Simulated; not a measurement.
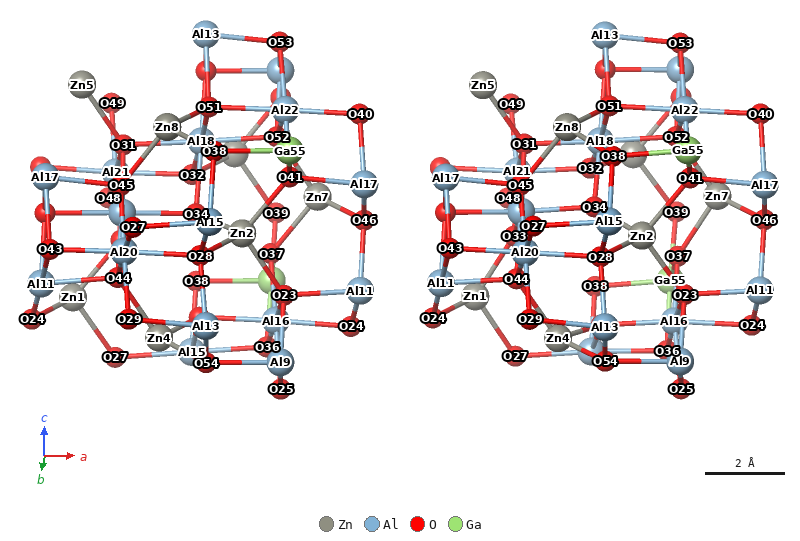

Two geometries of a defect cell of composition Zn8Al14O32Ga, drawn at one scale. One is the start of a relaxation, the other its converged end. The picture is a ball-and-stick view of the atoms within 5.0 Å of the atom that moves most (axes of the cell of the calculation (origin shifted)), seen from a free direction.

Computed with DFT, PBEsol, PAW, plane waves. Set-up: plane-wave cutoff 420 eV; k-point mesh 1 × 1 × 1; mesh shifted by (0.25, 0.25, 0.25); collinear spin; atoms relaxed in a fixed cell; force threshold 0.03 eV/Å; at most 80 steps.

Question: Which geometry has the lower energy?

Answer: The right one is the relaxed one. The energy falls by 1.546 eV per cell of the calculation in 5 geometry steps. Largest force component: 1.6 eV/Å at the start, 0.025 eV/Å at the end. The largest move is that of an O atom, 0.22 Å along [−1 −3 2]. Largest moves by element: O 0.22 Å, Zn 0.07 Å, Al 0.06 Å, Ga 0.04 Å. The cell doesn't change. Among the contacts that change: Al–O 1.976 → 1.869 Å, Al–O 1.943 → 1.852 Å, Ga–O 1.899 → 1.989 Å, O–Zn 1.961 → 1.886 Å. Bond angles that change, for instance: O–Al–O 83.1° → 94.9°, O–Al–O 84.1° → 94.3°, O–Zn–O 108.0° → 116.8°. The program noted that the starting moments weren't kept. Cost: 10 s on 1 × NVIDIA GB300 Max-Q with 8 threads of Arm Neoverse-V2, peak memory 1.8 GiB.

Limits of the set-up: the periodic images lie only 8.1 Å apart, so the values are limited by the cell's size.
